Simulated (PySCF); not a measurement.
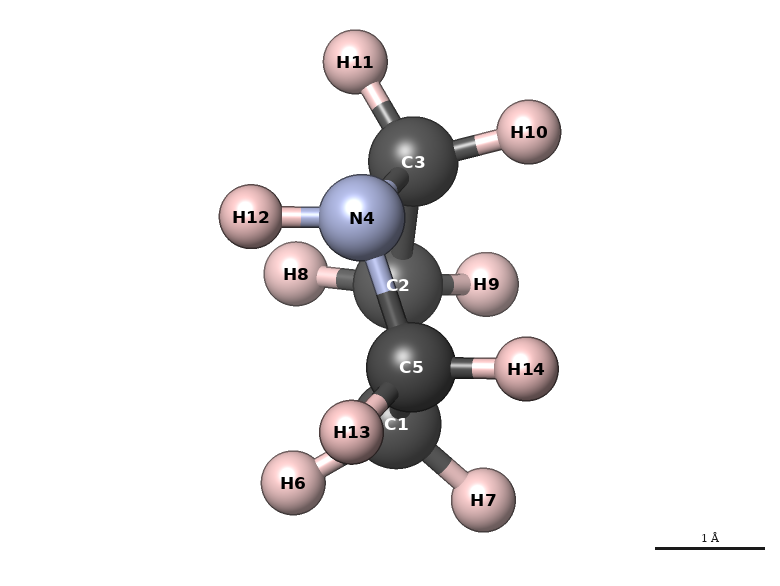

Atoms carry their numbers in the input. The computed structure is the end point of a PBE0-D3(BJ)/def2-SVP optimisation. No frequency run is at hand to confirm it as a minimum.

Question: How are the neighbours of atom 3 arranged?

Answer: C3 has 4 neighbours (C2 at 1.54, N4 at 1.45, H10 at 1.10, H11 at 1.10 Å); the arrangement is tetrahedral.

Question: Describe the coordination of atom 1.

Answer: C1 has 4 neighbours (C2 at 1.54, C5 at 1.54, H6 at 1.10, H7 at 1.10 Å); the arrangement is tetrahedral.

Question: Describe the coordination of atom 4.

Answer: N4 has 3 neighbours (C3 at 1.45, C5 at 1.45, H12 at 1.02 Å); the arrangement is trigonal pyramidal.

Question: What is the dihedral angle C1–C2–C3–N4?

Answer: 23° in size, that is syn (eclipsed).

Time and hardware: the PBE0-D3(BJ)/def2-SVP geometry optimisation behind this (14 atoms in its input) took 69 s of wall time on one thread (processor not recorded).
